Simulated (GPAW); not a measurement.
# What passes: Ag chain with one Mg atom in line

The transmission of an Ag chain with one Mg atom in line, at zero bias (PBE in GPAW, DZP basis). The grey steps count the channels that the perfect lead has open at each energy, the most that could pass. Both spins are treated alike.

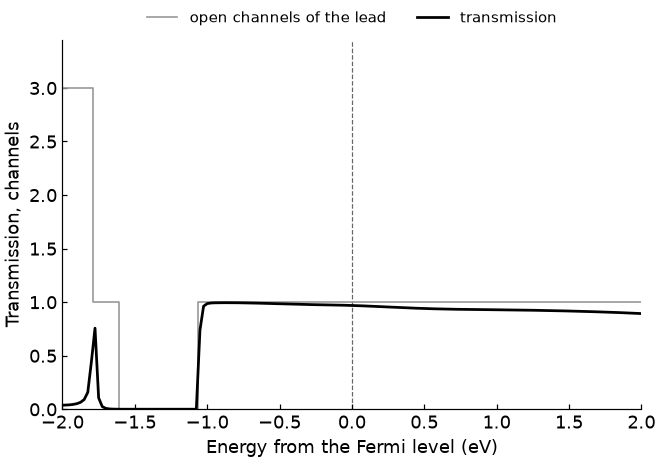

At the Fermi level the lead offers one channel for each spin, of which 0.969 gets through. That makes a conductance of 0.969 G₀ (G₀ = 2e²/h). From −1.0 to 0.3 eV over 95 % of what the lead offers passes. The leads are straight, evenly spaced chains, which a free chain of such atoms needn't be.

Values given without a source come from calculations.

Cost of the run (GPAW, transmission, PBE, LCAO, MgAg14, 15 atoms, k-mesh 1×1×2, basis dzp, transverse mesh 1×1): 3.3 min of wall time on 1 thread of Arm Neoverse V1, shared host.
